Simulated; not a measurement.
# Abstraction of F: B(CH3)2F + C2H3Sn → B(CH3)2 + C2H3FSn

Gas-phase species: B(CH3)2F, singlet; C2H3Sn `C#[C][SnH2]`, doublet; B(CH3)2, doublet; C2H3FSn `C#[C][SnH2][F]`, singlet. A radical takes F: the energy is the difference in strength between the B–F bond broken and the Sn–F bond made.

Shapes, held fixed at every level: PBE0-D4/def2-TZVP. Programs: an electronic-structure code. The zero-point and thermal change to 298 K, harmonic and unscaled (PBE0-D4/def2-TZVP), is -4.7 kJ/mol.

| level | kind | ΔH(298 K) (kJ/mol) | less CCSD(T)/def2-TZVPP |
| --- | --- | --- | --- |
| MP2/def2-SVP | perturbation theory | +232.6 | +9.1 |
| HF/def2-SVP | Hartree–Fock | +229.5 | +6.0 |
| HF/def2-TZVPP | Hartree–Fock | +209.9 | -13.6 |
| SPW92/def2-TZVPP | LDA | +239.6 | +16.1 |
| PBE-D4/def2-TZVPP | GGA | +216.9 | -6.6 |
| r2SCAN0-D4/def2-TZVPP | global hybrid | +219.5 | -4.0 |
| B2PLYP/def2-TZVPP | double hybrid | +220.8 | -2.7 |
| CCSD(T)/def2-TZVPP | coupled cluster or CI | +223.5 | 0.0 |

The highest level, CCSD(T)/def2-TZVPP, gives ΔH(298 K) = +223.5 kJ/mol; the levels span +209.9 to +239.6. The column of differences is taken from that level and isn't an error. No measured value is set beside it here. Spin contamination: C2H3Sn (⟨S²⟩ up to 0.79). Open shells run unrestricted. For atoms past krypton def2 sets carry core potentials with scalar relativity. Outer-core shells of Sn are correlated, in sets that cover them unevenly.

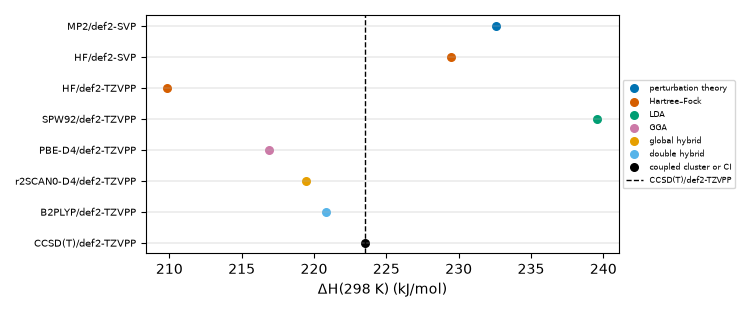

The values of the table, level by level.

Time and hardware: 28 timed runs behind this (inputs of 6 to 10 atoms) took 0.65 s to 3.2 min of wall time each (median 6 s), on 2 to 4 threads of Arm Neoverse V2 (where recorded), plus one NVIDIA H100 GPU for one of the runs. Some hosts and some GPUs were shared, and the program was a development build.
